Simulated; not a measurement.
Input file:

```
crystal:
  lattice:
    - [0.0, 2.6783040144, 2.6783040144]
    - [2.6783040144, 0.0, 2.6783040144]
    - [2.6783040144, 2.6783040144, 0.0]
  atoms:
    - { symbol: Ge, position: [0.0, 0.0, 0.0] }
    - { symbol: Be, position: [0.25, 0.25, 0.25] }
    - { symbol: Be, position: [0.75, 0.75, 0.75] }
kpoints:
  mp_grid: { grid: [4, 4, 4] }
hamiltonian:
  xc: hse06
scf:
  occupations: { method: fermi_dirac, width: 0.02 }
  n_extra_bands: 4
output:
  forces: true
  stress: true
  eigenvalues: true
  write_density: true
  write_potential: true
  elf: true
  volumetric_format: npy
```

Run with:

```sh
dft run input.yaml --threads 4 --pin off --max-ram 3686MiB --backend cpu --events-out ev --progress --plain --runs-dir out
```

Below, planes, directions and counts refer to the conventional cell (a = 5.36 Å, b = 5.36 Å, c = 5.36 Å, α = 90.00°, β = 90.00°, γ = 90.00°).

Space group Fm-3m; started from the antifluorite prototype, which need not be the ambient phase.

Method: DFT, HSE06, plane waves, PAW.

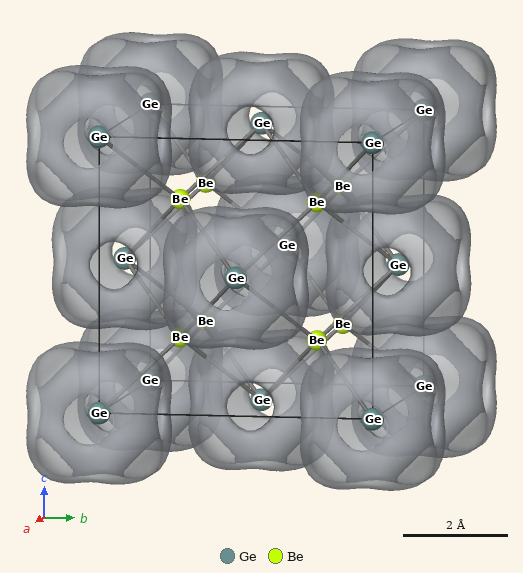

Be₂Ge. Isosurface of the electron localisation function at 0.6 (grey), seen slightly off an axis. Only the valence region is drawn (cores and ρ < 0.01 e/Å³ removed). Sticks mark near contacts.

In a PAW calculation such maps are meaningful between the atoms, not at the nuclei.

> What do the ELF domains correspond to?

At this value the surface marks out four regions wrapped around Ge (the valence shell of each), counted in one cell of 12 atoms. Any copies at cell faces, edges or corners count once.

Values along some short contacts:
Be–Ge (2.32 Å): the ELF peaks at about 0.80 between the atoms.

Time and hardware: the HSE06 single point behind this (3 atoms in its input) needed 3 s (wall time) on 4 threads of Intel Xeon 6975P-C (Granite Rapids), with a peak memory of 0.61 GiB. The host was shared, so the time is rough. The program was a development build.
